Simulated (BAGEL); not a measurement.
# GePH3F (SMILES [F][GeH2][PH]) at UHF/STO-3G (density fitting with qzvpp-jkfit)

Aim: the vertical doublet–quartet gap of GePH3F at UHF/STO-3G (density fitting with qzvpp-jkfit), from 2 runs. 

The calculation is run with BAGEL 1.2.2.

2 further runs of the same task are left out: 2 set aside as unsound or not needed.

## 1. The molecule

GePH3F: 6 atoms, total charge 0, spin state doublet. As SMILES, `[F][GeH2][PH]`. Geometry: a GFN2-xTB relaxation, a rough one for these elements and not checked as a minimum. This is one conformer, not always the lowest.

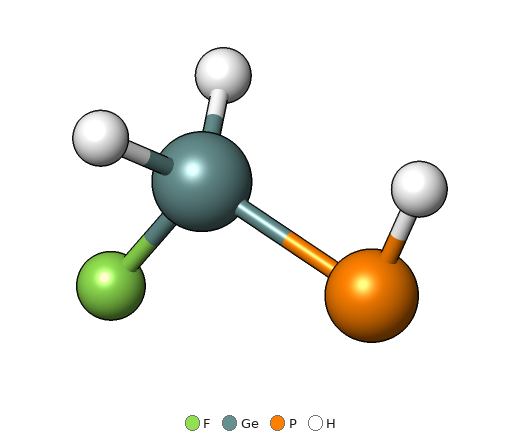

The structure, seen from a chosen angle (fluorine green, germanium teal, phosphorus orange, hydrogen white).

## 2. A single-point energy at UHF/STO-3G (density fitting with qzvpp-jkfit)

File job.json:

```json
{ "bagel" : [

{
  "title" : "molecule",
  "basis" : "sto-3g",
  "df_basis" : "qzvpp-jkfit",
  "angstrom" : "true",
  "geometry" : [
    { "atom" : "F", "xyz" : [      -1.973760,       0.463190,       0.074920 ] },
    { "atom" : "Ge", "xyz" : [      -0.310710,       0.047790,      -0.319560 ] },
    { "atom" : "P", "xyz" : [       0.826510,      -0.039430,       1.659720 ] },
    { "atom" : "H", "xyz" : [      -0.545020,      -1.231340,      -1.101890 ] },
    { "atom" : "H", "xyz" : [       0.000010,       1.154280,      -1.310490 ] },
    { "atom" : "H", "xyz" : [       2.002970,      -0.394490,       0.997300 ] }
  ]
},

{
  "title" : "uhf",
  "nopen" : 1
},

{
  "title" : "print",
  "file" : "orbitals.molden",
  "orbitals" : "true"
}

]}
```

Launch:

```console
$ BAGEL_NUM_THREADS=1 BAGEL job.json > job.out
```

Standard output:

```text
* using 1 threads per process

  ===============================================================
  ===============================================================

  *** Geometry ***

  { "atom" : "F", "xyz" : [     -3.729866,      0.875302,      0.141578 ] },
  { "atom" : "Ge", "xyz" : [     -0.587157,      0.090310,     -0.603881 ] },
  { "atom" : "P", "xyz" : [      1.561878,     -0.074512,      3.136416 ] },
  { "atom" : "H", "xyz" : [     -1.029939,     -2.326895,     -2.082270 ] },
  { "atom" : "H", "xyz" : [      0.000019,      2.181273,     -2.476467 ] },
  { "atom" : "H", "xyz" : [      3.785065,     -0.745478,      1.884624 ] },

  Number of auxiliary basis functions:      525

  Since a DF basis is specified, we compute 2- and 3-index integrals:
    o Being stored without compression. Storage requirement is 0.005 GB

  Number of basis functions:       35
  Number of electrons      :       59

    * METHOD: MOLECULE                             0.17

  *** Open-shell HF ***

  === Nuclear Repulsion ===
   264.3156448803

      * DIIS with orbital gradients will be used.

  === UHF iteration (sto-3g) ===
      0      -2488.37815275          0.02026093           0.06
      1      -2488.44286014          0.00386294           0.06
      2      -2488.44632266          0.00130639           0.06
      3      -2488.44683352          0.00039801           0.06
      4      -2488.44693903          0.00003432           0.06
      5      -2488.44695772          0.00000548           0.06
      6      -2488.44696383          0.00000254           0.06
      7      -2488.44696709          0.00000136           0.06
      8      -2488.44696854          0.00000055           0.06
      9      -2488.44696876          0.00000012           0.06
     10      -2488.44696877          0.00000006           0.06
     11      -2488.44696877          0.00000003           0.06
     12      -2488.44696877          0.00000002           0.06
     13      -2488.44696877          0.00000000           0.06
    * SCF iteration converged.

    * S^2 (UHF) is 0.7580

    * Permanent dipole moment:
           (   -0.878173,     0.202504,    -0.014103) a.u.

    * METHOD: UHF                                  0.90

    * METHOD: PRINT                                0.00

  ===============================================================
```

It took 1.2 s on 1 thread of Arm Neoverse V2, shared host.

## 3. The quartet

File calc.json:

```json
{ "bagel": [

{
  "title": "molecule",
  "basis": "sto-3g",
  "df_basis": "qzvpp-jkfit",
  "angstrom": true,
  "geometry": [
    { "atom": "F", "xyz": [      -1.973760,       0.463190,       0.074920 ] },
    { "atom": "Ge", "xyz": [      -0.310710,       0.047790,      -0.319560 ] },
    { "atom": "P", "xyz": [       0.826510,      -0.039430,       1.659720 ] },
    { "atom": "H", "xyz": [      -0.545020,      -1.231340,      -1.101890 ] },
    { "atom": "H", "xyz": [       0.000010,       1.154280,      -1.310490 ] },
    { "atom": "H", "xyz": [       2.002970,      -0.394490,       0.997300 ] }
  ]
},

{
  "title": "uhf",
  "nopen": 3
},

{
  "title": "print",
  "file": "orbitals.molden",
  "orbitals": true
}

]}
```

Launch:

```console
$ BAGEL_NUM_THREADS=1 BAGEL calc.json > calc.out
```

Standard output:

```text
* using 1 threads per process

  ===============================================================
  ===============================================================

  *** Geometry ***

  { "atom" : "F", "xyz" : [     -3.729866,      0.875302,      0.141578 ] },
  { "atom" : "Ge", "xyz" : [     -0.587157,      0.090310,     -0.603881 ] },
  { "atom" : "P", "xyz" : [      1.561878,     -0.074512,      3.136416 ] },
  { "atom" : "H", "xyz" : [     -1.029939,     -2.326895,     -2.082270 ] },
  { "atom" : "H", "xyz" : [      0.000019,      2.181273,     -2.476467 ] },
  { "atom" : "H", "xyz" : [      3.785065,     -0.745478,      1.884624 ] },

  Number of auxiliary basis functions:      525

  Since a DF basis is specified, we compute 2- and 3-index integrals:
    o Being stored without compression. Storage requirement is 0.005 GB

  Number of basis functions:       35
  Number of electrons      :       59

    * METHOD: MOLECULE                             0.18

  *** Open-shell HF ***

  === Nuclear Repulsion ===
   264.3156448803

      * DIIS with orbital gradients will be used.

  === UHF iteration (sto-3g) ===
      0      -2488.06815387          0.01864706           0.06
      1      -2488.15581680          0.00701029           0.06
      2      -2488.17334006          0.00283628           0.06
      3      -2488.17897682          0.00163328           0.06
      4      -2488.18361054          0.00050223           0.06
      5      -2488.18411687          0.00020537           0.06
      6      -2488.18422989          0.00007884           0.06
      7      -2488.18424121          0.00002381           0.06
      8      -2488.18424398          0.00000838           0.06
      9      -2488.18424468          0.00000413           0.06
     10      -2488.18424494          0.00000204           0.06
     11      -2488.18424500          0.00000103           0.06
     12      -2488.18424502          0.00000038           0.06
     13      -2488.18424502          0.00000020           0.06
     14      -2488.18424502          0.00000013           0.06
     15      -2488.18424502          0.00000005           0.06
     16      -2488.18424502          0.00000002           0.06
     17      -2488.18424502          0.00000001           0.06
    * SCF iteration converged.

    * S^2 (UHF) is 3.7663

    * Permanent dipole moment:
           (   -1.127875,     0.157787,    -1.153358) a.u.

    * METHOD: UHF                                  1.15

    * METHOD: PRINT                                0.00

  ===============================================================
```

It took 1.5 s on 1 thread of Arm Neoverse V2, shared host.

## 4. What came out

Level: UHF/STO-3G (density fitting with qzvpp-jkfit).

| quantity | value |
| --- | --- |
| doublet: total energy | -2488.44697 Eh |
| doublet: dipole moment | 2.29 D |
| doublet: ⟨S²⟩ | 0.758 |
| quartet: total energy | -2488.18425 Eh |
| quartet: dipole moment | 4.12 D |
| quartet: ⟨S²⟩ | 3.766 |
| vertical energy of the quartet above the doublet | 7.149 eV |

**Reading.** At this shape the quartet lies 7.15 eV (165 kcal/mol) above the doublet. In a minimal basis such a difference can be off by several eV, whatever the method.
